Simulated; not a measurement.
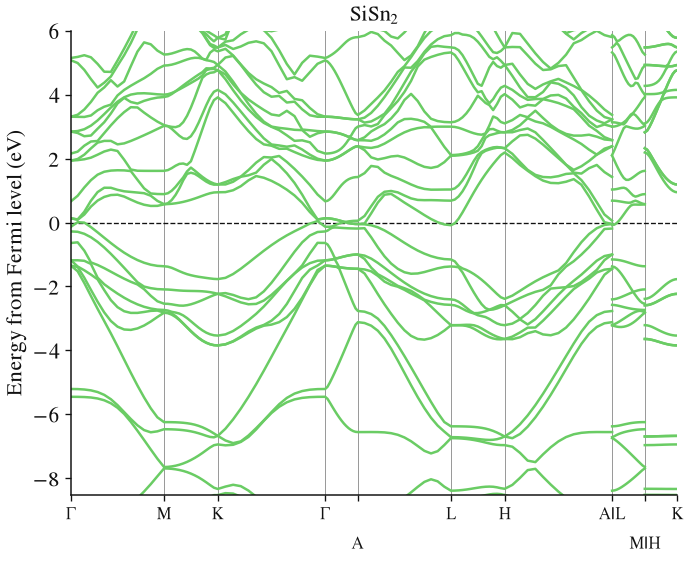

Describe the figure.

Band structure of SiSn2, space group P-3m1 (No. 164), 6 atoms in the cell. Method: DFT PBE, scalar-relativistic, plane waves, PAW, no spin polarisation, 12×12×4 k mesh, 420 eV cutoff, Gaussian smearing of 0.1 eV. Energies are counted from the Fermi level.

A metal: bands cross the Fermi level along this path. The last band that the electron count would fill rises to 0.04 eV above the Fermi level between K and Γ, leaving holes there, and the next band dips to 0.08 eV below it at L, holding electrons: an overlap of 0.13 eV, small enough to call it a semimetal. At Γ the nearest levels lie 0.13 eV below and 0.13 eV above the Fermi level.

The structure is an invented one, so it need not be a known or stable phase.

Timing: the PBE single point behind this (6 atoms in its input) needed 2.8 min on one thread of Intel Xeon at 2.7 GHz, with a peak memory of 0.94 GiB. The host was shared, and the program was a development build.
